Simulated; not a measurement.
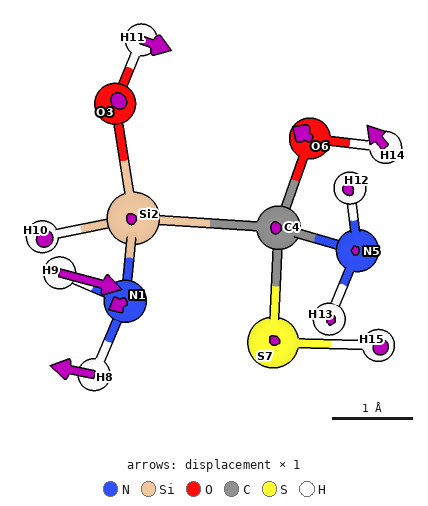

A relaxation of CH₈N₂O₂SSi. The starting structure is drawn; purple arrows show the displacements, at their true length. The two geometries are superimposed by the best rigid fit.

A ball-and-stick model, seen at a tilt.

The run was meant to prepare an end point of a later path (inversion) calculation, from a guessed geometry; whether the relaxed structure still is that end point isn't judged here.

Theory: RKS B3LYP-D4/def2-SVP.

The input:
```yaml
crystal:
  periodic: [false, false, false]
  atoms:
    - { symbol: "N", position_ang: [-2.0242, 0.4544, 0.2206] }
    - { symbol: Si, position_ang: [-0.4695, 0.8217, 0.6951] }
    - { symbol: O, position_ang: [-0.5087, 0.2776, 2.2505] }
    - { symbol: C, position_ang: [0.9035, -0.1696, -0.4387] }
    - { symbol: "N", position_ang: [0.2852, -1.4923, -0.7883] }
    - { symbol: O, position_ang: [2.0779, -0.4114, 0.1731] }
    - { symbol: S, position_ang: [1.062, 0.771, -1.9569] }
    - { symbol: H, position_ang: [-2.2882, 1.1884, -0.5183] }
    - { symbol: H, position_ang: [-2.6609, 0.7304, 1.0505] }
    - { symbol: H, position_ang: [-0.2866, 2.2925, 0.7142] }
    - { symbol: H, position_ang: [0.3964, 0.0992, 2.6516] }
    - { symbol: H, position_ang: [0.0698, -1.9491, 0.1218] }
    - { symbol: H, position_ang: [-0.6794, -1.2928, -1.2202] }
    - { symbol: H, position_ang: [2.3866, -1.1703, -0.3221] }
    - { symbol: H, position_ang: [1.7142, -0.2005, -2.6037] }
basis:
  gaussian: { orbitals: def2-SVP }
hamiltonian:
  xc: b3lyp
  dispersion: d4
relax:
  f_tol: 0.015
  max_steps: 40
```

Run as
```bash
dft run input.yaml --threads 2 --pin off --max-ram 3072MiB --backend cpu --events-out ev --progress --plain --runs-dir out
```

Q: Which element moves most?

A: Hydrogen: up to 0.85 Å, against 0.35 Å for oxygen.

Q: What did the optimiser do to the structure, and how much energy did it gain?

A: After 19 accepted moves (20 points after the start) the energy has fallen by 22.0 kcal/mol. The largest force component goes from 3.8 to 0.0078 eV/Å. The line search rejected the trial step at point 4 of the run, counted from 0. The largest move after the best rigid fit is that of H9, 0.85 Å. By element the largest moves are H 0.85 Å, O 0.35 Å, N 0.28 Å, C 0.15 Å, S 0.13 Å, Si 0.13 Å. Among the contacts that change: Si2–C4 2.038 → 1.927 Å, N1–H9 1.082 → 1.015 Å, C4–O6 1.346 → 1.410 Å, N1–H8 1.074 → 1.014 Å. Bond angles that change, for instance: Si2–N1–H8 105.9° → 120.6°, O3–Si2–C4 112.4° → 102.0°, Si2–C4–O6 115.0° → 105.0°.

The B3LYP-D4/def2-SVP relaxation behind this (15 atoms in its input) needed 76 s of wall time on 2 threads of Intel Xeon 6975P-C (Granite Rapids), with a peak memory of 0.47 GiB. The host was shared, and the program was a development build.
